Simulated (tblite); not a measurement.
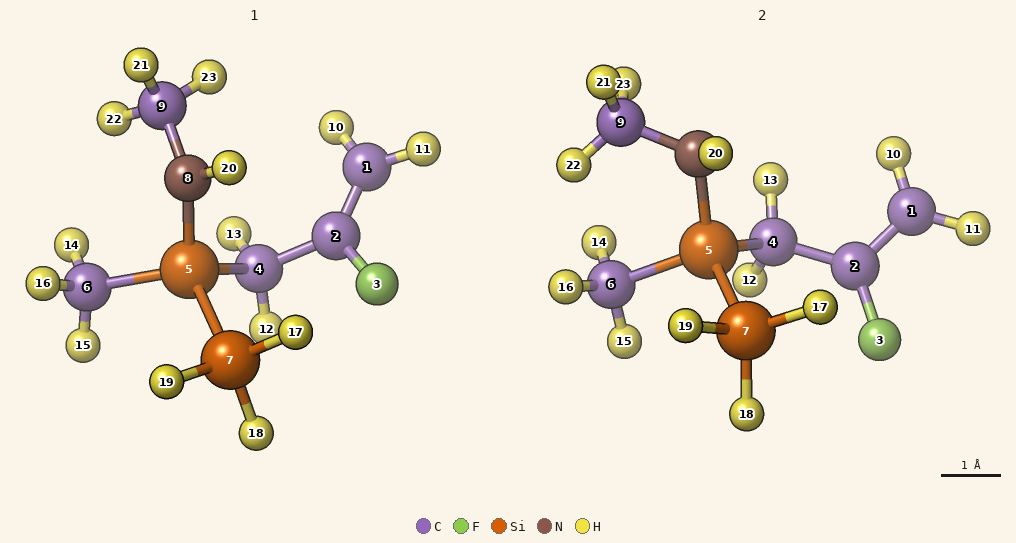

Two geometries of C5H14FNSi2, drawn at one scale. One is the start of a relaxation, the other its converged end. Style: ball-and-stick. Shown at a tilt.

Theory: GFN2-xTB geometry optimisation, gas phase in tblite 0.8.0. 

### Which geometry has the lower energy?

Structure 1 is the relaxed one. H23 moves most after the best rigid fit: 1.60 Å. By element the largest moves are H 1.60 Å, F 1.14 Å, C 0.99 Å, Si 0.52 Å, N 0.43 Å. Near-neighbour distances that change, for instance: Si5–Si7 2.194 → 2.313 Å, C4–Si5 1.839 → 1.951 Å, Si5–N8 1.800 → 1.730 Å, C6–H14 1.127 → 1.086 Å. Bond angles that change, for instance: F3–C2–C4 125.5° → 112.6°, Si5–N8–C9 112.4° → 125.2°, C1–C2–C4 117.4° → 128.9°. Among other motions, groups turn about C4–Si5 by about 50°, Si5–Si7 by about 20°. The energy falls by 25.6 kcal/mol in 228 geometry steps. The run took 4.2 s on 1 thread of Arm Neoverse N1, on a shared host.
